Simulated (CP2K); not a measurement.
# AlNH3Cl (SMILES [NH2][AlH][Cl]): PM3

What is the vertical singlet–triplet gap of AlNH3Cl at PM3? 

The calculation is run with CP2K 2026.2.

1 further run of the same task is left out (set aside as unsound or not needed).

### Step 1. The system as given

AlNH3Cl has 6 atoms, charge 0, and is taken as a singlet. SMILES: `[NH2][AlH][Cl]`. The shape is that of a PBE0-D4/def2-TZVP optimisation.

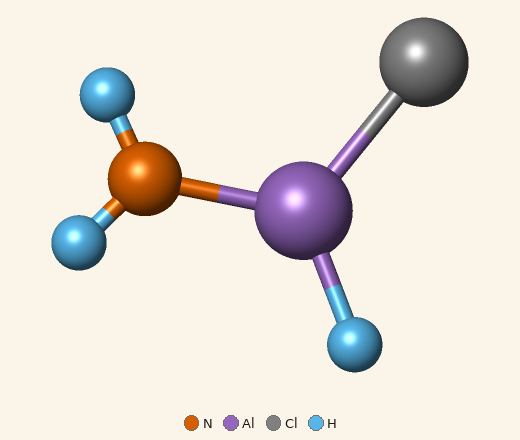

Viewed from a chosen angle; nitrogen orange, aluminium purple, chlorine grey, hydrogen blue.

### Step 2. Energy and gradient at PM3

The input, calc.inp:

```
&GLOBAL
  PROJECT_NAME calc
  RUN_TYPE ENERGY_FORCE
  PRINT_LEVEL MEDIUM
&END GLOBAL

&FORCE_EVAL
  METHOD QUICKSTEP
  &DFT
    ! Quickstep
    &QS
      METHOD PM3
      EPS_DEFAULT 1.0E-10
      &SE
        &COULOMB
          CUTOFF [angstrom] 50
          RC_RANGE [angstrom] 0
        &END COULOMB
        &EXCHANGE
          CUTOFF [angstrom] 50
          RC_RANGE [angstrom] 0
        &END EXCHANGE
      &END SE
    &END QS
    ! no periodic images
    &POISSON
      PERIODIC NONE
      POISSON_SOLVER ANALYTIC
    &END POISSON
    ! SCF settings
    &SCF
      SCF_GUESS ATOMIC
      EPS_SCF 1.0E-07
      MAX_SCF 100
      ADDED_MOS 8
      &DIAGONALIZATION
        ALGORITHM STANDARD
      &END DIAGONALIZATION
      &MIXING
        METHOD DIRECT_P_MIXING
        ALPHA 0.4
      &END MIXING
    &END SCF
    ! extra output
    &PRINT
      &MOMENTS
        PERIODIC F
        REFERENCE COM
        MAX_MOMENT 1
      &END MOMENTS
      &MO ON
        ENERGIES T
        OCCUPATION_NUMBERS T
        NDIGITS 6
        &EACH
          QS_SCF 0
        &END EACH
        ADD_LAST NUMERIC
      &END MO
      &HIRSHFELD OFF
      &END HIRSHFELD
    &END PRINT
  &END DFT
  &SUBSYS
    ! box in angstrom
    &CELL
      ABC 10.5 11.1 11.2
      PERIODIC NONE
    &END CELL
    &COORD
      N     -0.631100     0.250900    -0.718800
      Al     0.477600    -0.073800     0.603600
      Cl     1.413500    -1.951500     0.645600
      H     -1.134300     1.115000    -0.838800
      H     -0.852600    -0.395100    -1.458900
      H      0.769000     0.990400     1.721000
    &END COORD
    &TOPOLOGY
      &CENTER_COORDINATES
      &END CENTER_COORDINATES
    &END TOPOLOGY
  &END SUBSYS
  ! extra output
  &PRINT
    &FORCES ON
    &END FORCES
  &END PRINT
&END FORCE_EVAL
```

Launch:

```bash
$ OMP_NUM_THREADS=1 cp2k.psmp calc.inp > calc.out
```

The log of the run:

```text
CP2K| version string:                                       CP2K version 2026.2
[...]
 GLOBAL| Method name                                                        CP2K
[...]
 GLOBAL| Run type                                                   ENERGY_FORCE
[...]
 *** WARNING in qs_environment.F:2210 :: More added MOs requested than     ***
 *** available. The full set of unoccupied MOs will be used. Use           ***
 *** 'ADDED_MOS -1' to always use all available MOs and to get rid of this ***
[...]
                             - Atoms:                                          6
[...]
                             - Spherical basis functions:                     15
[...]
 Number of electrons:                                                         18
[...]
     1 P_Mix/Diag. 0.40E+00    0.0     0.72758991       -18.0617079944 -1.81E+01
[...]
    24 DIIS/Diag.  0.71E-07    0.0     0.00000010       -21.2006523779 -4.62E-14
  *** SCF run converged in    24 steps ***
  Core-core repulsion energy [eV]:                            623.17075392033075
  Core Hamiltonian energy [eV]:                              -874.39465833279496
  Two-electron integral energy [eV]:                         -651.35037090494654
  Electronic energy [eV]:                                   -1200.06984378526818
  Total energy [eV]:                                         -576.89908986493754
  Atomic reference energy [eV]:                               575.27579968621296
  Heat of formation [kcal/mol]:                               -37.43396377741390
[...]
 SE_DIPOLE| Moment [Debye]          2.78690331      -2.59868494       2.12922936
 SE_DIPOLE| Derivative [a.u.]       0.00000000       0.00000000       0.00000000
 ENERGY| Total FORCE_EVAL ( QS ) energy [hartree]            -21.200652377917969
 FORCES| Atomic forces [hartree/bohr]
 FORCES|   Atom     x               y               z               |f|
 FORCES|      1 -4.54765143E-03  3.24048211E-03 -4.13035008E-03   6.94562090E-03
 FORCES|      2 -3.90953010E-04 -1.37349725E-03 -1.46957028E-03   2.04914025E-03
 FORCES|      3 -1.95410922E-03  5.08040177E-03  6.90608925E-04   5.48689034E-03
 FORCES|      4  5.35924142E-03 -1.08712058E-02  1.57703618E-04   1.21214460E-02
 FORCES|      5  2.76114997E-03  8.29965425E-03  9.38652926E-03   1.28302432E-02
 FORCES|      6 -1.22767773E-03 -4.37583511E-03 -4.63492144E-03   6.49134981E-03
 FORCES| Sum     1.38777878E-17 -1.38777878E-16  1.11022302E-16
 FORCES| Total atomic force                                       1.78263412E-16
[...]
```

Run time: 0.49 s. Hardware: 1 thread of Arm Neoverse N1, shared host; peak memory 0.13 GiB.

### Step 3. The triplet

The input, calc.inp:

```
&FORCE_EVAL
 METHOD QS
 &DFT
  MULTIPLICITY 3
  UKS T
  &QS
   METHOD PM3
   EPS_DEFAULT 1.0E-10
   &SE
    &COULOMB
     CUTOFF [angstrom] 50
     RC_RANGE [angstrom] 0
    &END COULOMB
    &EXCHANGE
     CUTOFF [angstrom] 50
     RC_RANGE [angstrom] 0
    &END EXCHANGE
   &END SE
  &END QS
  &POISSON
   PERIODIC NONE
   POISSON_SOLVER ANALYTIC
  &END POISSON
  &SCF
   SCF_GUESS ATOMIC
   EPS_SCF 1.0E-07
   MAX_SCF 40
   &OT
    MINIMIZER DIIS
    PRECONDITIONER FULL_ALL
   &END OT
   &OUTER_SCF
    EPS_SCF 1.0E-07
    MAX_SCF 10
   &END OUTER_SCF
  &END SCF
  &PRINT
   &MOMENTS
    PERIODIC F
    REFERENCE COM
    MAX_MOMENT 1
   &END MOMENTS
   &MO_CUBES
    NLUMO 5
    NHOMO -1
    WRITE_CUBE F
   &END MO_CUBES
   &HIRSHFELD OFF
   &END HIRSHFELD
  &END PRINT
 &END DFT
 &SUBSYS
  &CELL
   ABC 10.5 11.1 11.2
   PERIODIC NONE
  &END CELL
  &COORD
   N     -0.631100     0.250900    -0.718800
   Al     0.477600    -0.073800     0.603600
   Cl     1.413500    -1.951500     0.645600
   H     -1.134300     1.115000    -0.838800
   H     -0.852600    -0.395100    -1.458900
   H      0.769000     0.990400     1.721000
  &END COORD
  &TOPOLOGY
   &CENTER_COORDINATES
   &END CENTER_COORDINATES
  &END TOPOLOGY
 &END SUBSYS
 &PRINT
  &FORCES ON
  &END FORCES
 &END PRINT
&END FORCE_EVAL

&GLOBAL
 PROJECT calc
 RUN_TYPE ENERGY_FORCE
 PRINT_LEVEL MEDIUM
&END GLOBAL
```

Launch:

```bash
$ OMP_NUM_THREADS=1 cp2k.psmp -i calc.inp > calc.out 2>&1
```

The log of the run:

```text
CP2K| version string:                                       CP2K version 2026.2
[...]
 GLOBAL| Method name                                                        CP2K
[...]
 GLOBAL| Run type                                                   ENERGY_FORCE
[...]
                             - Atoms:                                          6
[...]
                             - Spherical basis functions:                     15
[...]
 Number of electrons:                                                         10
[...]
     1 OT DIIS     0.15E+00    0.0     0.18078932       -18.9248640112 -1.89E+01
[...]
    31 OT DIIS     0.15E+00    0.0     0.00000007       -21.1455529795 -1.35E-12
  *** SCF run converged in    31 steps ***
  Core-core repulsion energy [eV]:                            623.17075392033075
  Core Hamiltonian energy [eV]:                              -859.86612758986269
  Two-electron integral energy [eV]:                         -677.40877062926756
  Electronic energy [eV]:                                   -1198.57051290449635
  Total energy [eV]:                                         -575.39975898416560
  Atomic reference energy [eV]:                               575.27579968621296
  Heat of formation [kcal/mol]:                                -2.85856954612937
[...]
 SE_DIPOLE| Moment [Debye]          4.64402502      -2.68946296       4.64831237
 SE_DIPOLE| Derivative [a.u.]       0.00000000       0.00000000       0.00000000
 *** WARNING in qs_scf_post_se.F:140 :: Printing of MO cube files not ***
 *** implemented for Semi-Empirical method.                           ***
 ENERGY| Total FORCE_EVAL ( QS ) energy [hartree]            -21.145552979494585
 FORCES| Atomic forces [hartree/bohr]
 FORCES|   Atom     x               y               z               |f|
 FORCES|      1 -4.92507786E-02  1.75968735E-02 -5.66010948E-02   7.70647331E-02
 FORCES|      2  4.06597183E-02 -2.09403775E-02  4.24461048E-02   6.23969864E-02
 FORCES|      3 -1.11992469E-03  3.22897760E-03  6.06802291E-04   3.47112902E-03
 FORCES|      4  6.30268886E-03 -1.22981668E-02  5.09654240E-04   1.38285408E-02
 FORCES|      5  3.49531997E-03  8.98160147E-03  1.08624741E-02   1.45217000E-02
 FORCES|      6 -8.70237961E-05  3.43109174E-03  2.17605932E-03   4.06388949E-03
 FORCES| Sum     1.38777878E-16 -1.94289029E-16  5.55111512E-17
 FORCES| Total atomic force                                       2.45130607E-16
[...]
```

Run time: 2 s. Hardware: 1 thread of Arm Neoverse N1, shared host; peak memory 0.14 GiB.

### Step 4. What came out

Level: PM3.

| quantity | value |
| --- | --- |
| singlet: total energy | -21.20065 Eh |
| singlet: dipole moment | 4.37 D |
| singlet: HOMO energy | -10.08 eV |
| singlet: LUMO energy | -2.00 eV |
| singlet: HOMO–LUMO gap | 8.08 eV |
| singlet: heat of formation at this unrelaxed shape | -37.4 kcal/mol |
| singlet: largest force on an atom | 0.660 eV/Å |
| triplet: total energy | -21.14555 Eh |
| triplet: dipole moment | 7.10 D |
| triplet: heat of formation at this unrelaxed shape | -2.9 kcal/mol |
| triplet: largest force on an atom | 3.963 eV/Å |
| vertical energy of the triplet above the singlet | 1.499 eV |

**Reading.** At this shape the triplet lies 1.50 eV (35 kcal/mol) above the singlet. The largest force (singlet) is 0.66 eV/Å: the shape isn't a stationary point for this species at this level.
